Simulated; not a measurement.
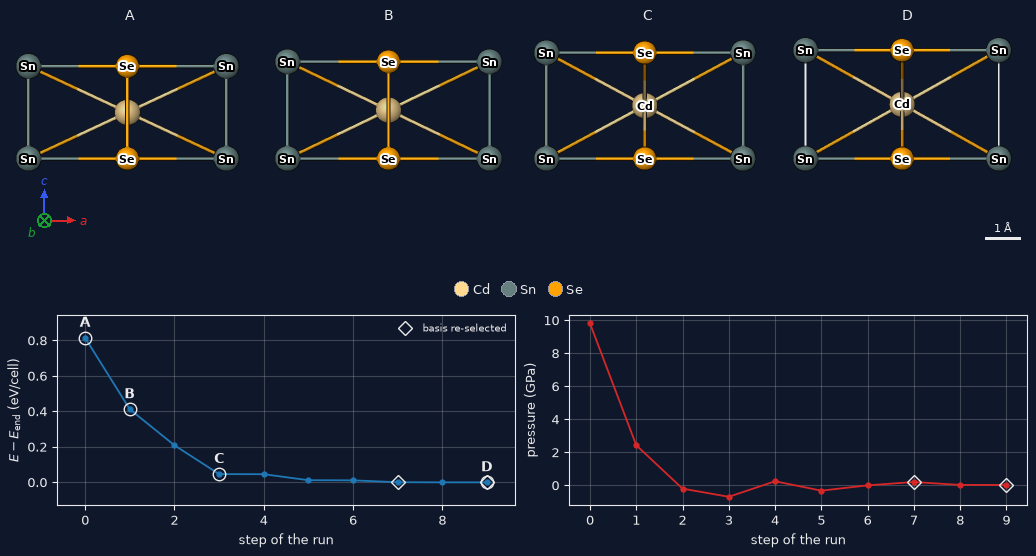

Frames of a relaxation of crystalline CdSnSe2 (a generated structure, set up in P4/mmm) (coarse preliminary run), marked on the history of the run. A ball-and-stick model of the cell of the calculation, seen along the b axis.

All numbers below come from an electronic-structure code, DFT PBE, scalar-relativistic, plane waves, PAW.

Input file:
```yaml
crystal:
  lattice:
    - [5.75398714, 0.0, 0.0]
    - [0.0, 5.75398714, 0.0]
    - [0.0, 0.0, 2.68616971]
  atoms:
    - { symbol: Cd, position: [0.5, 0.5, 0.5] }
    - { symbol: Sn, position: [0.0, 0.0, 0.0] }
    - { symbol: Se, position: [0.5, 0.0, 0.0] }
    - { symbol: Se, position: [0.0, 0.5, 0.0] }
basis:
  ecutwfc: 420
kpoints:
  mp_grid: { grid: [4, 4, 6] }
hamiltonian:
  xc: pbe
scf:
  occupations: { method: gaussian, width: 0.1 }
  lower_state_search: "off"
output:
  forces: true
  stress: true
  eigenvalues: true
relax:
  adjacent_minimum: "off"
  f_tol: 0.04
  max_steps: 70
  cell: { stress_tol: 0.4 }
```

Command:
```bash
dft run input.yaml --threads 1 --pin off --max-ram 2048MiB --backend cpu --events-out ev --progress --plain --runs-dir out
```

What happens along the run?

Answer. No atom moves by more than 0.005 Å relative to the cell. Cell: a = b 5.754 → 5.620 Å (−2.3 %), c 2.686 → 3.150 Å (+17.3 %). Volume +11.9 %. Among the contacts that change: Cd1–Cd1 2.686 → 3.150 Å, Se3–Se3 2.686 → 3.150 Å, Sn2–Sn2 2.686 → 3.150 Å, Sn2–Se3 2.877 → 2.810 Å. Bond angles that change, for instance: Cd1–Se3–Cd1 130.0° → 121.5°. The space group stays P4/mmm (No. 123). The energy falls by 0.815 eV per cell of the calculation in 7 accepted moves (9 points after the start). All forces vanish by symmetry, so only the cell relaxes. The pressure goes from 9.81 to 0.03 GPa. At 2 points the geometry stayed and the basis and grid were re-selected for the new cell (energy shift of 10.5 meV per cell of the calculation at most each time). Energy changes below include the shifts from bases selected anew. From step 0 to 1: volume +9.3 %, energy −0.403 eV per cell of the calculation. From step 1 to 3: volume +3.6 %, energy −0.366 eV per cell of the calculation. From step 3 to 9: volume −1.2 %, energy −46.5 meV per cell of the calculation.

```json
{"step": "0", "E − E(0), meV/atom": "0.00", "pressure, GPa": "9.81", "volume, Å³/atom": "22.234", "note": ""}
{"step": "1", "E − E(0), meV/atom": "-100.68", "pressure, GPa": "2.43", "volume, Å³/atom": "24.301", "note": ""}
{"step": "2", "E − E(0), meV/atom": "-151.45", "pressure, GPa": "-0.20", "volume, Å³/atom": "25.143", "note": ""}
{"step": "3", "E − E(0), meV/atom": "-192.06", "pressure, GPa": "-0.69", "volume, Å³/atom": "25.167", "note": ""}
{"step": "4", "E − E(0), meV/atom": "-192.21", "pressure, GPa": "0.25", "volume, Å³/atom": "24.750", "note": ""}
{"step": "5", "E − E(0), meV/atom": "-200.63", "pressure, GPa": "-0.32", "volume, Å³/atom": "24.926", "note": ""}
{"step": "6", "E − E(0), meV/atom": "-200.86", "pressure, GPa": "0.00", "volume, Å³/atom": "24.781", "note": ""}
{"step": "7", "E − E(0), meV/atom": "-203.49", "pressure, GPa": "0.21", "volume, Å³/atom": "24.781", "note": "same geometry, new basis"}
{"step": "8", "E − E(0), meV/atom": "-203.66", "pressure, GPa": "0.03", "volume, Å³/atom": "24.876", "note": ""}
{"step": "9", "E − E(0), meV/atom": "-203.68", "pressure, GPa": "0.03", "volume, Å³/atom": "24.876", "note": "same geometry, new basis"}
```

Limits of the set-up: the k-point mesh may be coarse for a cell with partly filled bands.

Cost: the PBE cell relaxation behind this (4 atoms in its input) took 29 s on one thread of Intel Xeon 6975P-C (Granite Rapids), with a peak memory of 0.45 GiB. The host was shared, and the program was a development build.
